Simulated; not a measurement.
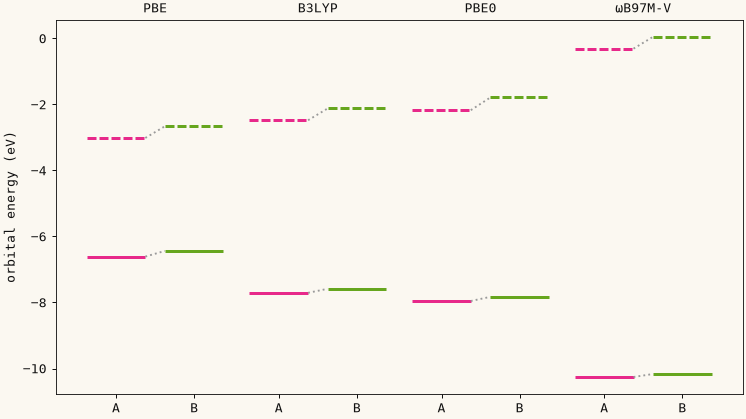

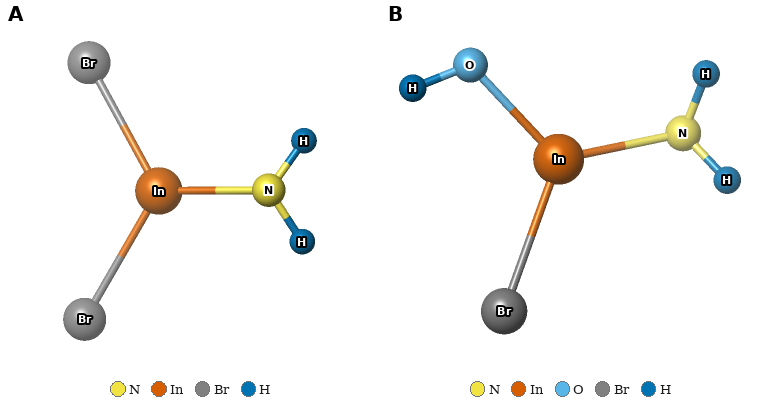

One change: A, InNH₂Br₂ (SMILES [NH2][In]([Br])[Br]), becomes B, InNH₃OBr (SMILES [NH2][In]([OH])[Br]). Br on In is replaced by OH. HOMO (solid) and LUMO (dashed) computed in def2-TZVPP at PBE0-D4/def2-TZVP geometries, both minima by their frequencies, gas phase. Empty levels above zero depend strongly on the basis.

> What does the change do to HOMO and LUMO?

PBE: the HOMO rises by 0.17 eV, the LUMO rises by 0.35 eV, and the separation goes from 3.59 to 3.78 eV. B3LYP: the HOMO rises by 0.12 eV, the LUMO rises by 0.36 eV, and the separation goes from 5.23 to 5.46 eV. PBE0: the HOMO rises by 0.13 eV, the LUMO rises by 0.38 eV, and the separation goes from 5.78 to 6.04 eV. ωB97M-V: the HOMO rises by 0.09 eV, the LUMO rises by 0.36 eV, and the separation goes from 9.95 to 10.22 eV.

> Do the functionals agree on the effect?

They agree on the direction for both levels; the HOMO shift lies between 0.09 and 0.17 eV and the LUMO shift between 0.35 and 0.38 eV, while the separations themselves differ by up to 6.4 eV between functionals.

Known limits of this run: core potentials past krypton; spin-orbit coupling is left out, and with In it can shift these values.
